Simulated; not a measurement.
# CH6BNO2 (SMILES OBNCO): a chain of runs, part 2 of 2

### Step 6. CH5BNO: a geometry optimisation at UPBE0/def2-SVP (paw set gaussian, start density atoms) (run 5)

input.yaml

```yaml
basis:
  gaussian: {orbitals: def2-SVP}
crystal:
  periodic: [false, false, false]
  atoms:
    - symbol: B
      position_ang: [-0.151000, 0.776300, 1.310700]
    - symbol: "N"
      position_ang: [0.041300, -0.514500, 0.761600]
    - symbol: C
      position_ang: [-0.074500, -0.827100, -0.621300]
    - symbol: O
      position_ang: [0.833500, -0.016400, -1.360600]
    - symbol: H
      position_ang: [-0.135500, 0.915900, 2.499600]
    - symbol: H
      position_ang: [0.344000, -1.265700, 1.354800]
    - symbol: H
      position_ang: [-1.095800, -0.629000, -0.978300]
    - symbol: H
      position_ang: [0.142100, -1.890000, -0.774600]
    - symbol: H
      position_ang: [0.672700, -0.158500, -2.298200]
magnetization: {spin_polarized: true, initial_magnetization: 1}
hamiltonian: {xc: {name: PBE0}}
relax: {}
```

The run is started by

```
$ dft run input.yaml --threads 1 --pin off --max-ram 3480MiB --events-out events.jsonl --progress --plain --runs-dir runs
```

Log, cut to the lines that bear on the results:

```text
Warning: RAYON_NUM_THREADS=1 ignored (pool sized by the plan → 1); use --threads N
[...]
Functional definition: PBE0
  name "PBE0"
[...]
908 factors; integrals over basis functions are off by at most 4.9e-4 eV
[...]
mean field -5319.92259554 eV, -195.5035494131 hartree, gradient 5.8e-5 eV, S^2 0.753645; 0 other end points of the search recorded, 0 dependent functions left out
[...]
reference -5319.92262001 eV, -195.5035503123 hartree; 16, 15 occupied and 65, 66 virtual orbitals, 908 factors
relax step   1: F+E_penalty+E_count = -5319.92259554 eV  Δ(F+E_penalty+E_count) = +0.000e0 eV  max|allowed force component| = 1.683e0 eV/Å  Δτ_max = 0.0000 Å  (30 SCF iters, accepted)
[...]
relax step   4: F+E_penalty+E_count = -5320.04608759 eV  Δ(F+E_penalty+E_count) = -2.445e-2 eV  max|allowed force component| = 5.399e-1 eV/Å  Δτ_max = 0.1269 Å  (33 SCF iters, accepted)
[...]
reference -5320.13756044 eV, -195.5114492273 hartree; 16, 15 occupied and 65, 66 virtual orbitals, 908 factors
Total energy: -5320.13756044 eV, -195.5114492273 hartree
Atom 0 at    -0.592059     0.463850     1.525896 Å, force     0.001036    -0.000440     0.001422 eV/Å
Atom 1 at     0.140573    -0.381141     0.717054 Å, force     0.001263    -0.001070    -0.002176 eV/Å
Atom 2 at    -0.123866    -0.699719    -0.654793 Å, force    -0.002328    -0.003367    -0.005085 eV/Å
Atom 3 at     0.952497    -0.260687    -1.431761 Å, force     0.005575     0.002468    -0.000879 eV/Å
Atom 4 at    -0.326884     0.723369     2.674696 Å, force     0.000430     0.000462    -0.000958 eV/Å
Atom 5 at     0.998052    -0.810875     1.063219 Å, force    -0.001687     0.000834     0.000044 eV/Å
Atom 6 at    -1.075737    -0.205738    -0.925807 Å, force     0.000870    -0.001179    -0.001195 eV/Å
Atom 7 at    -0.264934    -1.795545    -0.763306 Å, force     0.001393     0.003030    -0.000622 eV/Å
Atom 8 at     0.869158    -0.642514    -2.311499 Å, force    -0.006553    -0.000738     0.009449 eV/Å
Dipole moment:     0.112123    -0.493159    -0.357293 e Å
```

It took 1.9 min on 1 thread of AMD EPYC 7R43 (Zen 3), shared host; peak memory 0.21 GiB.

The path in brief:

```
step  energy from the first frame kept (eV)  largest force (eV/Å)
   1                                 0.0000                1.7367
   2                                -0.0703                0.8514
   3                                -0.0990                0.2898
   4                                -0.1235                0.6449
   5                                -0.1643                0.2954
   6                                -0.1769                0.5757
   7                                -0.2041                0.3122
   8                                -0.2088                0.4067
   9                                -0.2096                0.5103
  10                                -0.1488                2.4128
  11                                -0.2144                0.1132
  12                                -0.2146                0.1171
  13                                -0.2149                0.0191
  14                                -0.2149                0.0115
```

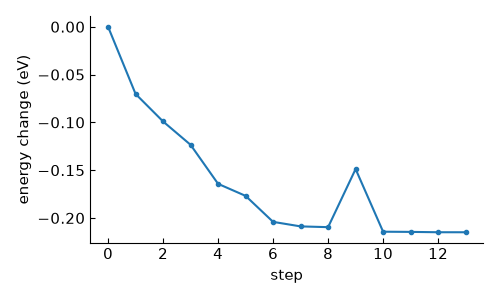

Energy along the run.

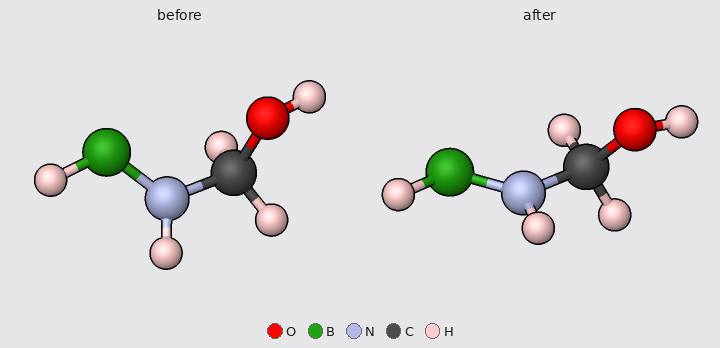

Before and after, at one scale.

After the run. Bond lengths: B1–N2 1.380 Å, N2–C3 1.433 Å, C3–O4 1.398 Å, B1–H5 1.207 Å, N2–H6 1.020 Å, C3–H7 1.106 Å, C3–H8 1.110 Å, O4–H9 0.963 Å. Some angles: B1–N2–C3 126.8°, N2–C3–O4 108.7°, B1–N2–H6 120.4°, C3–N2–H6 112.7°, N2–B1–H5 124.9°, N2–C3–H7 107.1°, N2–C3–H8 109.7°, O4–C3–H7 112.7°, O4–C3–H8 110.7°, C3–O4–H9 108.5°.

### Step 7. OH: a geometry optimisation at UPBE0/def2-SVP (paw set gaussian, start density atoms) (run 6)

run.yaml

```yaml
crystal:
  periodic: [false, false, false]
  atoms:
    - {symbol: O, position_ang: [-0.365300, 1.867300, 0.524000]}
    - {symbol: H, position_ang: [-0.145900, 1.684700, -0.397300]}
basis:
  gaussian:
    orbitals: def2-SVP
relax: {}
magnetization:
  spin_polarized: true
  initial_magnetization: 1
hamiltonian:
  xc: {name: PBE0}
```

The run is started by

```
$ dft run run.yaml --threads 1 --pin off --max-ram 3480MiB --events-out events.jsonl --progress --plain --runs-dir runs
```

Log, cut to the lines that bear on the results:

```text
Warning: RAYON_NUM_THREADS=1 ignored (pool sized by the plan → 1); use --threads N
[...]
[... 2 set-up lines as earlier in the session ...]
[...]
191 factors; integrals over basis functions are off by at most 3.0e-4 eV
[...]
mean field -2056.84221567 eV, -75.5875572480 hartree, gradient 4.3e-5 eV, S^2 0.751959; 0 other end points of the search recorded, 0 dependent functions left out
[...]
reference -2056.84222449 eV, -75.5875575723 hartree; 5, 4 occupied and 14, 15 virtual orbitals, 191 factors
relax step   1: F+E_penalty+E_count = -2056.84221567 eV  Δ(F+E_penalty+E_count) = +0.000e0 eV  max|allowed force component| = 5.828e-1 eV/Å  Δτ_max = 0.0000 Å  (22 SCF iters, accepted)
[...]
relax step   2: F+E_penalty+E_count = -2056.84560291 eV  Δ(F+E_penalty+E_count) = -3.387e-3 eV  max|allowed force component| = 1.349e-1 eV/Å  Δτ_max = 0.0045 Å  (23 SCF iters, accepted)
[...]
relax step   3: F+E_penalty+E_count = -2056.84580320 eV  Δ(F+E_penalty+E_count) = -2.003e-4 eV  max|allowed force component| = 3.727e-3 eV/Å  Δτ_max = 0.0014 Å  (19 SCF iters, accepted)
191 factors; integrals over basis functions are off by at most 3.1e-4 eV
[...]
mean field -2056.84580320 eV, -75.5876890873 hartree, gradient 5.8e-5 eV, S^2 0.752003; 1 other end points of the search recorded, 0 dependent functions left out
[...]
reference -2056.84581203 eV, -75.5876894120 hartree; 5, 4 occupied and 14, 15 virtual orbitals, 191 factors
Total energy: -2056.84581203 eV, -75.5876894120 hartree
Atom 0 at    -0.366647     1.868421     0.529656 Å, force    -0.000888     0.000739     0.003727 eV/Å
Atom 1 at    -0.144553     1.683579    -0.402956 Å, force     0.000888    -0.000739    -0.003727 eV/Å
Dipole moment:     0.082357    -0.068543    -0.345833 e Å
```

Run time: 1.6 s. Hardware: 1 thread of AMD EPYC 7R43 (Zen 3), shared host; peak memory 0.098 GiB.

Step by step:

```
step  energy from the first frame kept (eV)  largest force (eV/Å)
   1                                 0.0000                0.6102
   2                                -0.0034                0.1412
   3                                -0.0036                0.0039
```

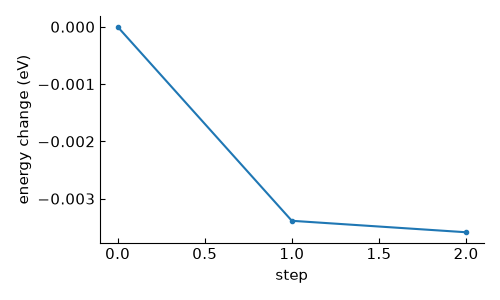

Energy along the run.

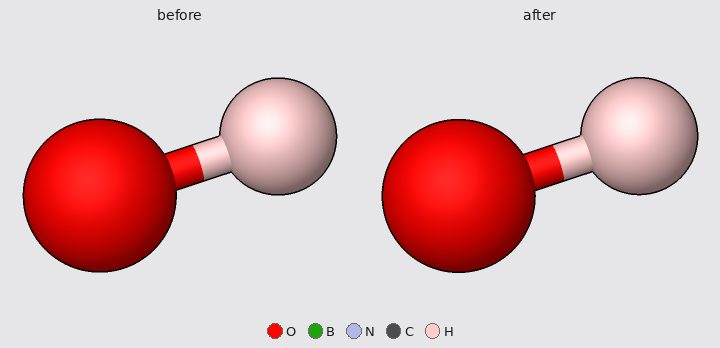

Before and after, at one scale.

After the run. Bond lengths: O1–H2 0.976 Å.

### Step 8. CH5BNO2: a structure relaxation at UPBE0/def2-SVP (paw set gaussian, start density atoms) (run 7)

job.yaml

```yaml
crystal:
  periodic: [false, false, false]
  atoms:
    - {symbol: O, position_ang: [-0.365300, 1.867300, 0.524000]}
    - {symbol: B, position_ang: [-0.151000, 0.776300, 1.310700]}
    - {symbol: "N", position_ang: [0.041300, -0.514500, 0.761600]}
    - {symbol: C, position_ang: [-0.074500, -0.827100, -0.621300]}
    - {symbol: O, position_ang: [0.833500, -0.016400, -1.360600]}
    - {symbol: H, position_ang: [-0.145900, 1.684700, -0.397300]}
    - {symbol: H, position_ang: [-0.135500, 0.915900, 2.499600]}
    - {symbol: H, position_ang: [-1.095800, -0.629000, -0.978300]}
    - {symbol: H, position_ang: [0.142100, -1.890000, -0.774600]}
    - {symbol: H, position_ang: [0.672700, -0.158500, -2.298200]}
basis:
  gaussian:
    orbitals: def2-SVP
magnetization:
  spin_polarized: true
  initial_magnetization: 1
hamiltonian:
  xc: {name: PBE0}
relax: {}
```

The run is started by

```
$ dft run job.yaml --threads 1 --pin off --max-ram 3480MiB --events-out events.jsonl --progress --plain --runs-dir runs
```

Log:

```text
Warning: RAYON_NUM_THREADS=1 ignored (pool sized by the plan → 1); use --threads N
The last accepted step is kept in runs//last_step.txt (removed where the run ends without a failure and the disk answers)
[... 2 set-up lines as earlier in the session ...]
  parameter a = 0.25
  parameter kappa = 0.804
  parameter beta = 0.06672455060314922
  exchange = (1 - a)*pbe_x(kappa = kappa, mu = beta*pi^2/3) + a*exact_x
  correlation = pbe_c(beta = beta)
1050 factors; integrals over basis functions are off by at most 4.2e-4 eV
mean field evaluation 1: about -7357.6883 eV, gradient 4.0e1 eV
mean field evaluation 2: about -7353.5117 eV, gradient 5.3e1 eV
mean field evaluation 4: about -7364.3692 eV, gradient 3.2e0 eV
mean field evaluation 8: about -7364.4866 eV, gradient 1.8e-1 eV
mean field evaluation 16: about -7364.4888 eV, gradient 1.4e-2 eV
mean field evaluation 32: about -7364.4889 eV, gradient 8.4e-6 eV
mean field -7364.48885240 eV, -270.6399734960 hartree, gradient 8.4e-6 eV, S^2 0.754556; 2 other end points of the search recorded, 0 dependent functions left out
the calculation of the forces begins
reference -7364.48887690 eV, -270.6399743964 hartree; 20, 19 occupied and 75, 76 virtual orbitals, 1050 factors
relax step   1: F+E_penalty+E_count = -7364.48885240 eV  Δ(F+E_penalty+E_count) = +0.000e0 eV  max|allowed force component| = 2.019e0 eV/Å  Δτ_max = 0.0000 Å  (69 SCF iters, accepted)
these checks for a lower state are left out or cut short: starts, cluster_reference, orbital_swaps, neighbouring_geometries, increment
1050 factors; integrals over basis functions are off by at most 4.4e-4 eV
mean field -7364.73955237 eV, -270.6491865499 hartree, gradient 2.1e-5 eV, S^2 0.754686; 0 other end points of the search recorded, 0 dependent functions left out
the calculation of the forces begins
reference -7364.73957692 eV, -270.6491874521 hartree; 20, 19 occupied and 75, 76 virtual orbitals, 1050 factors
relax step   2: F+E_penalty+E_count = -7364.73955237 eV  Δ(F+E_penalty+E_count) = -2.507e-1 eV  max|allowed force component| = 8.748e-1 eV/Å  Δτ_max = 0.1944 Å  (37 SCF iters, accepted)
these checks for a lower state are left out or cut short: starts, cluster_reference, orbital_swaps, neighbouring_geometries, increment
1050 factors; integrals over basis functions are off by at most 4.3e-4 eV
mean field -7364.82324550 eV, -270.6522622156 hartree, gradient 1.8e-5 eV, S^2 0.754711; 0 other end points of the search recorded, 0 dependent functions left out
the calculation of the forces begins
reference -7364.82327020 eV, -270.6522631232 hartree; 20, 19 occupied and 75, 76 virtual orbitals, 1050 factors
relax step   3: F+E_penalty+E_count = -7364.82324550 eV  Δ(F+E_penalty+E_count) = -8.369e-2 eV  max|allowed force component| = 6.781e-1 eV/Å  Δτ_max = 0.1478 Å  (39 SCF iters, accepted)
[... from here on, the SCF cycles and remarks between the steps are left out ...]
relax step   4: F+E_penalty+E_count = -7364.81229600 eV  Δ(F+E_penalty+E_count) = +1.095e-2 eV  max|allowed force component| = 1.229e0 eV/Å  Δτ_max = 0.2000 Å  (38 SCF iters, rejected (line search))
relax step   5: F+E_penalty+E_count = -7364.88308207 eV  Δ(F+E_penalty+E_count) = -5.984e-2 eV  max|allowed force component| = 3.054e-1 eV/Å  Δτ_max = 0.0961 Å  (37 SCF iters, accepted)
relax step   6: F+E_penalty+E_count = -7364.90206850 eV  Δ(F+E_penalty+E_count) = -1.899e-2 eV  max|allowed force component| = 1.500e-1 eV/Å  Δτ_max = 0.1000 Å  (38 SCF iters, accepted)
relax step   7: F+E_penalty+E_count = -7364.91335353 eV  Δ(F+E_penalty+E_count) = -1.129e-2 eV  max|allowed force component| = 2.704e-1 eV/Å  Δτ_max = 0.1368 Å  (38 SCF iters, accepted)
relax step   8: F+E_penalty+E_count = -7364.91738688 eV  Δ(F+E_penalty+E_count) = -4.033e-3 eV  max|allowed force component| = 7.149e-2 eV/Å  Δτ_max = 0.0214 Å  (38 SCF iters, accepted)
relax step   9: F+E_penalty+E_count = -7364.91819063 eV  Δ(F+E_penalty+E_count) = -8.037e-4 eV  max|allowed force component| = 6.038e-2 eV/Å  Δτ_max = 0.0251 Å  (41 SCF iters, accepted)
relax step  10: F+E_penalty+E_count = -7364.91868545 eV  Δ(F+E_penalty+E_count) = -4.948e-4 eV  max|allowed force component| = 8.488e-2 eV/Å  Δτ_max = 0.0518 Å  (40 SCF iters, accepted)
relax step  11: F+E_penalty+E_count = -7364.91898248 eV  Δ(F+E_penalty+E_count) = -2.970e-4 eV  max|allowed force component| = 7.586e-2 eV/Å  Δτ_max = 0.0484 Å  (40 SCF iters, accepted)
relax step  12: F+E_penalty+E_count = -7364.91896929 eV  Δ(F+E_penalty+E_count) = +1.319e-5 eV  max|allowed force component| = 7.167e-2 eV/Å  Δτ_max = 0.0362 Å  (39 SCF iters, rejected (line search))
relax step  13: F+E_penalty+E_count = -7364.91942144 eV  Δ(F+E_penalty+E_count) = -4.390e-4 eV  max|allowed force component| = 4.006e-2 eV/Å  Δτ_max = 0.0179 Å  (31 SCF iters, accepted)
relax step  14: F+E_penalty+E_count = -7364.91947181 eV  Δ(F+E_penalty+E_count) = -5.037e-5 eV  max|allowed force component| = 3.238e-2 eV/Å  Δτ_max = 0.0088 Å  (32 SCF iters, accepted)
relax step  15: F+E_penalty+E_count = -7364.91958063 eV  Δ(F+E_penalty+E_count) = -1.088e-4 eV  max|allowed force component| = 9.750e-2 eV/Å  Δτ_max = 0.0615 Å  (39 SCF iters, accepted)
relax step  16: F+E_penalty+E_count = -7364.91976856 eV  Δ(F+E_penalty+E_count) = -1.879e-4 eV  max|allowed force component| = 3.590e-2 eV/Å  Δτ_max = 0.0316 Å  (38 SCF iters, accepted)
relax step  17: F+E_penalty+E_count = -7364.92004329 eV  Δ(F+E_penalty+E_count) = -2.747e-4 eV  max|allowed force component| = 1.581e-1 eV/Å  Δτ_max = 0.1043 Å  (37 SCF iters, accepted)
relax step  18: F+E_penalty+E_count = -7364.92073470 eV  Δ(F+E_penalty+E_count) = -6.914e-4 eV  max|allowed force component| = 1.387e-1 eV/Å  Δτ_max = 0.0507 Å  (38 SCF iters, accepted)
relax step  19: F+E_penalty+E_count = -7364.92152945 eV  Δ(F+E_penalty+E_count) = -7.948e-4 eV  max|allowed force component| = 3.866e-1 eV/Å  Δτ_max = 0.1711 Å  (37 SCF iters, accepted)
relax step  20: F+E_penalty+E_count = -7364.92789485 eV  Δ(F+E_penalty+E_count) = -6.365e-3 eV  max|allowed force component| = 2.985e-1 eV/Å  Δτ_max = 0.0527 Å  (37 SCF iters, accepted)
relax step  21: F+E_penalty+E_count = -7364.94390403 eV  Δ(F+E_penalty+E_count) = -1.601e-2 eV  max|allowed force component| = 1.802e-1 eV/Å  Δτ_max = 0.1997 Å  (37 SCF iters, accepted)
relax step  22: F+E_penalty+E_count = -7364.94920567 eV  Δ(F+E_penalty+E_count) = -5.302e-3 eV  max|allowed force component| = 5.732e-1 eV/Å  Δτ_max = 0.1950 Å  (37 SCF iters, accepted)
relax step  23: F+E_penalty+E_count = -7364.94069487 eV  Δ(F+E_penalty+E_count) = +8.511e-3 eV  max|allowed force component| = 6.102e-1 eV/Å  Δτ_max = 0.1915 Å  (37 SCF iters, rejected (line search))
relax step  24: F+E_penalty+E_count = -7364.97057546 eV  Δ(F+E_penalty+E_count) = -2.137e-2 eV  max|allowed force component| = 1.717e-1 eV/Å  Δτ_max = 0.0958 Å  (33 SCF iters, accepted)
relax step  25: F+E_penalty+E_count = -7364.97888083 eV  Δ(F+E_penalty+E_count) = -8.305e-3 eV  max|allowed force component| = 9.781e-2 eV/Å  Δτ_max = 0.1000 Å  (36 SCF iters, accepted)
relax step  26: F+E_penalty+E_count = -7364.98445513 eV  Δ(F+E_penalty+E_count) = -5.574e-3 eV  max|allowed force component| = 1.029e-1 eV/Å  Δτ_max = 0.1500 Å  (36 SCF iters, accepted)
relax step  27: F+E_penalty+E_count = -7364.96664211 eV  Δ(F+E_penalty+E_count) = +1.781e-2 eV  max|allowed force component| = 6.923e-1 eV/Å  Δτ_max = 0.0371 Å  (37 SCF iters, rejected (line search))
relax step  28: F+E_penalty+E_count = -7364.98583258 eV  Δ(F+E_penalty+E_count) = -1.377e-3 eV  max|allowed force component| = 2.852e-2 eV/Å  Δτ_max = 0.0183 Å  (38 SCF iters, accepted)
relax step  29: F+E_penalty+E_count = -7364.98608480 eV  Δ(F+E_penalty+E_count) = -2.522e-4 eV  max|allowed force component| = 1.656e-2 eV/Å  Δτ_max = 0.0340 Å  (40 SCF iters, accepted)
relax step  30: F+E_penalty+E_count = -7364.98592163 eV  Δ(F+E_penalty+E_count) = +1.632e-4 eV  max|allowed force component| = 3.892e-2 eV/Å  Δτ_max = 0.0159 Å  (29 SCF iters, rejected (line search))
relax step  31: F+E_penalty+E_count = -7364.98618861 eV  Δ(F+E_penalty+E_count) = -1.038e-4 eV  max|allowed force component| = 1.977e-2 eV/Å  Δτ_max = 0.0078 Å  (30 SCF iters, accepted)
these checks for a lower state are left out or cut short: starts, cluster_reference, orbital_swaps, neighbouring_geometries, increment
1050 factors; integrals over basis functions are off by at most 3.6e-4 eV
mean field -7364.98624316 eV, -270.6582522691 hartree, gradient 8.2e-6 eV, S^2 0.755023; 0 other end points of the search recorded, 0 dependent functions left out
the calculation of the forces begins
reference -7364.98626725 eV, -270.6582531543 hartree; 20, 19 occupied and 75, 76 virtual orbitals, 1050 factors
relax step  32: F+E_penalty+E_count = -7364.98624316 eV  Δ(F+E_penalty+E_count) = -5.454e-5 eV  max|allowed force component| = 3.338e-3 eV/Å  Δτ_max = 0.0059 Å  (30 SCF iters, accepted)
1050 factors; integrals over basis functions are off by at most 3.6e-4 eV
mean field evaluation 256: about -7358.1643 eV, gradient 4.1e1 eV
mean field -7364.98624316 eV, -270.6582522691 hartree, gradient 8.2e-6 eV, S^2 0.755023; 1 other end points of the search recorded, 0 dependent functions left out
the calculation of the forces begins
reference -7364.98626725 eV, -270.6582531543 hartree; 20, 19 occupied and 75, 76 virtual orbitals, 1050 factors
Total energy: -7364.98626725 eV, -270.6582531543 hartree
Atom 0 at    -0.419989     2.234282     1.082055 Å, force    -0.001102     0.002248    -0.000962 eV/Å
Atom 1 at    -0.046969     0.930664     1.049169 Å, force     0.002929    -0.001856    -0.000135 eV/Å
Atom 2 at    -0.683983    -0.058635     0.256479 Å, force    -0.003338    -0.002161    -0.002717 eV/Å
Atom 3 at    -0.167048    -0.845551    -0.759293 Å, force    -0.000147     0.001935     0.001144 eV/Å
Atom 4 at     0.962921    -0.283810    -1.370534 Å, force     0.000824     0.001067     0.000472 eV/Å
Atom 5 at    -1.107578     2.435254     0.437495 Å, force    -0.001007     0.000465     0.000500 eV/Å
Atom 6 at     0.811198     0.573726     1.831509 Å, force     0.001819    -0.000197     0.001647 eV/Å
Atom 7 at    -0.972693    -1.049975    -1.502179 Å, force    -0.000250     0.000334     0.000190 eV/Å
Atom 8 at     0.063228    -1.842576    -0.306570 Å, force    -0.000020    -0.000828     0.000219 eV/Å
Atom 9 at     1.282513    -0.884680    -2.052531 Å, force     0.000292    -0.001006    -0.000359 eV/Å
Dipole moment:    -0.146427    -0.386613    -0.567734 e Å
```

It took 4.9 min on 1 thread of AMD EPYC 7R43 (Zen 3), shared host; peak memory 0.26 GiB.

Step by step:

```
step  energy from the first frame kept (eV)  largest force (eV/Å)
   1                                 0.0000                2.7790
   3                                -0.3344                0.7219
   5                                -0.3942                0.3099
   7                                -0.4245                0.2718
   9                                -0.4293                0.0746
  11                                -0.4301                0.1000
  13                                -0.4306                0.0426
  15                                -0.4307                0.0981
  17                                -0.4312                0.1619
  19                                -0.4327                0.4127
  21                                -0.4551                0.2191
  23                                -0.4518                0.8757
  25                                -0.4900                0.1103
  27                                -0.4778                0.8151
  29                                -0.4972                0.0205
  31                                -0.4973                0.0269
  32                                -0.4974                0.0048
```

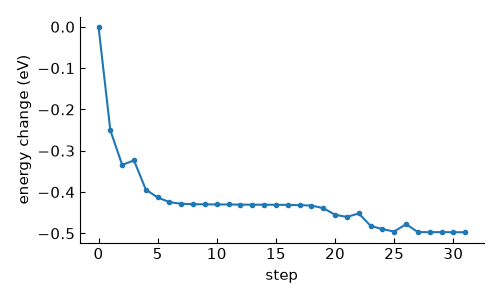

Energy along the run.

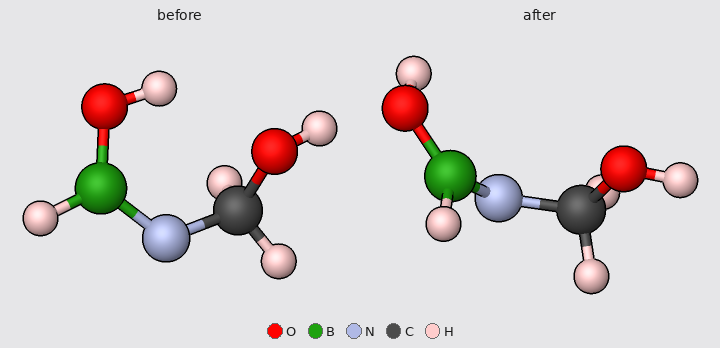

Before and after, at one scale.

After the run. Bond lengths: O1–B2 1.356 Å, B2–N3 1.419 Å, N3–C4 1.385 Å, C4–O5 1.402 Å, O1–H6 0.964 Å, B2–H7 1.215 Å, C4–H8 1.115 Å, C4–H9 1.119 Å, O5–H10 0.963 Å. Some angles: O1–B2–N3 124.1°, B2–N3–C4 129.7°, N3–C4–O5 113.1°, O1–B2–H7 117.5°, N3–B2–H7 118.2°, B2–O1–H6 112.4°, N3–C4–H8 108.9°, N3–C4–H9 106.6°, O5–C4–H8 111.4°, O5–C4–H9 111.6°.

### Step 9. Results

This closing draws on all 2 parts.

| quantity | value |
| --- | --- |
| run 1, PBE0/def2-SVP: total energy at the end | -271.33717 Eh |
| run 1, PBE0/def2-SVP: dipole moment | 4.24 D |
| doublet cation: total energy at the end | -271.00619 Eh |
| doublet cation: ⟨S²⟩ | 0.757 |
| doublet anion: total energy at the end | -271.26380 Eh |
| doublet anion: ⟨S²⟩ | 0.751 |
| CH5BNO2, run 4: total energy at the end | -270.65919 Eh |
| CH5BNO2, run 4: dipole moment | 3.01 D |
| CH5BNO2, run 4: ⟨S²⟩ | 0.755 |
| CH5BNO: total energy at the end | -195.51145 Eh |
| CH5BNO: dipole moment | 2.97 D |
| CH5BNO: ⟨S²⟩ | 0.754 |
| OH: total energy at the end | -75.58769 Eh |
| OH: dipole moment | 1.74 D |
| OH: bond length | 0.976 Å |
| OH: ⟨S²⟩ | 0.752 |
| CH5BNO2, run 7: total energy at the end | -270.65825 Eh |
| CH5BNO2, run 7: dipole moment | 3.37 D |
| CH5BNO2, run 7: ⟨S²⟩ | 0.755 |
| adiabatic electron affinity (to the doublet anion, no zero-point term) | -1.996 eV |
| adiabatic ionisation energy (to the doublet cation, no zero-point term) | 9.006 eV |

**Reading.** The adiabatic electron affinity (to the doublet anion, no zero-point term) is −2.00 eV (−46 kcal/mol). A negative value puts this state of the anion above the relaxed parent: the electron is not bound at this level, and such a value depends on the basis. The adiabatic ionisation energy (to the doublet cation, no zero-point term) is 9.01 eV (208 kcal/mol). The optimisation (run 1, PBE0/def2-SVP) took 10 steps and changed the energy by -0.022 eV. The optimisation (doublet cation) took 9 steps and changed the energy by -0.718 eV. Mulliken charges (doublet cation) run from -0.28 on O5 to +0.25 on H11; they depend strongly on the basis.
